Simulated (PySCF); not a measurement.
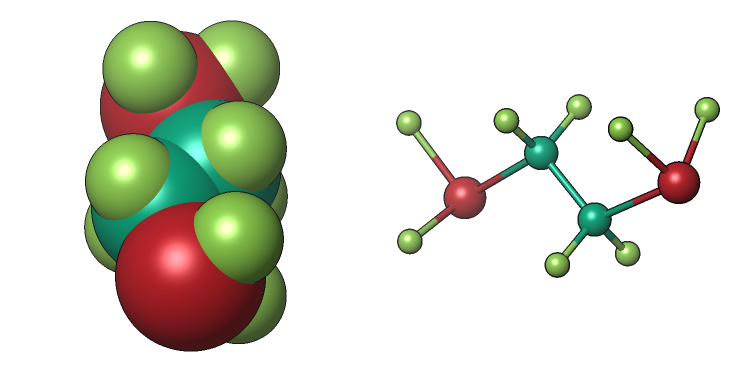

Two views of one molecule. Colours: arsenic red, carbon teal, hydrogen green.

**What is the molecular formula?**

C2H8As2, 12 atoms: 2 carbon, 8 hydrogen and 2 arsenic.

**Does it have rings?**

It has no ring.

**Count the bonded pairs by element.**

4 As–H, 4 C–H, 2 C–As, 1 C–C.

**What is its SMILES?**

[AsH2]CC[AsH2]

The parts below concern this one geometry. Atoms keep their numbers from picture to picture. The computed structure is the end point of a PBE0-D3(BJ)/def2-SVP optimisation. No frequency run is at hand to confirm it as a minimum.

### NMR shielding

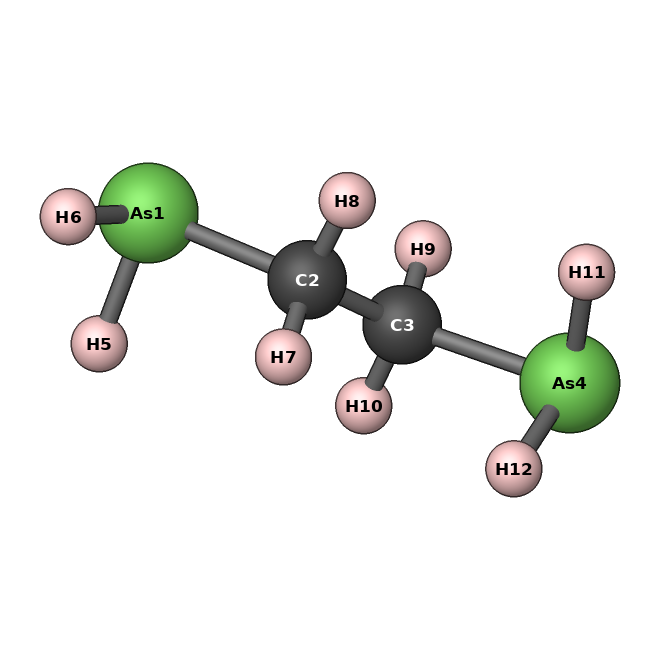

No frequency run is at hand to confirm it as a minimum. Method: GIAO PBE0/pcSseg-1 NMR shielding, non-relativistic, IEF-PCM tetrahydrofuran (PySCF 2.14.0). Principal shieldings σ11 ≤ σ22 ≤ σ33, span Ω = σ33 − σ11, skew κ = 3(σiso − σ22)/Ω.

**Which C atom has the most anisotropic shielding?**

C2, with a span of 51 ppm.

Give the shielding tensors of the C atoms.

```tsv
atom	σ11	σ22	σ33	σiso	Ω	κ
C2	133.4	160.4	184.5	159.4	51.0	−0.06
C3	150.5	155.8	184.7	163.7	34.2	0.69
```

Shieldings and span in ppm.

### Electronic properties

No frequency run is at hand to confirm it as a minimum. Properties computed with PBE0/pcSseg-1 in benzene (IEF-PCM) (PySCF 2.14.0).

What does the calculation give?

- dipole moment: 0.85 D
- HOMO energy (Kohn–Sham orbital): −6.95 eV
- LUMO energy (Kohn–Sham orbital): 0.32 eV
- HOMO–LUMO gap: 7.27 eV

### Excitation

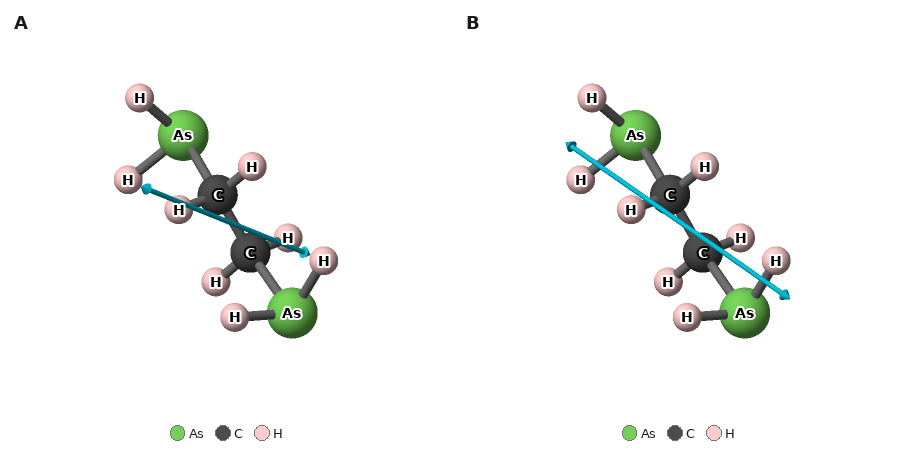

The double arrows show the directions of two transition dipoles from the ground state (lengths mean nothing). No frequency run is at hand to confirm it as a minimum. Level of theory: TDDFT B3LYP/def2-SVPD, vertical, gas phase, core orbitals frozen in the response (PySCF 2.14.0).

**One belongs to singlet state 1 and one to singlet state 3. Which is which?**

A: state 1, 5.67 eV (219 nm), oscillator strength 0.029, mainly HOMO → LUMO (weight 0.98).
B: state 3, 6.22 eV (199 nm), oscillator strength 0.11, mainly HOMO → LUMO+1 (weight 0.75).

### Polarisability

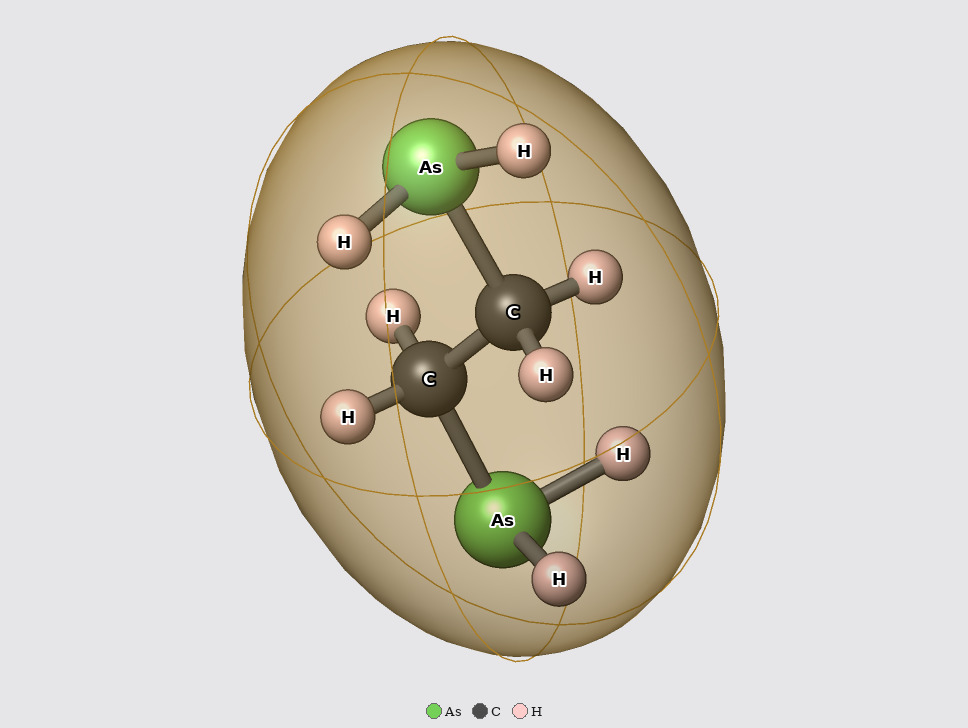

The ellipsoid shows the static dipole polarisability: its half-axes are proportional to the principal values. No frequency run is at hand to confirm it as a minimum. Method: B3LYP/def2-SVPD in benzene (IEF-PCM) (PySCF 2.14.0).

**Give the principal values, the mean and the anisotropy.**

Principal values 93.4, 97.1, 144.2 bohr³; mean 111.5 bohr³ (16.53 Å³); anisotropy 49.0 bohr³, so the longest axis is 1.54 times the shortest.

Wall times with 12 atoms in the input: PBE0/pcSseg-1 NMR shielding (2 runs), 16 to 17 s each; TDDFT B3LYP/def2-SVPD (2 runs), 20 to 25 s each; PBE0-D3(BJ)/def2-SVP geometry optimisation, 42 s. They ran on one thread of Arm Neoverse V1. Each time covers all that its run computed. The hosts were shared with other jobs.
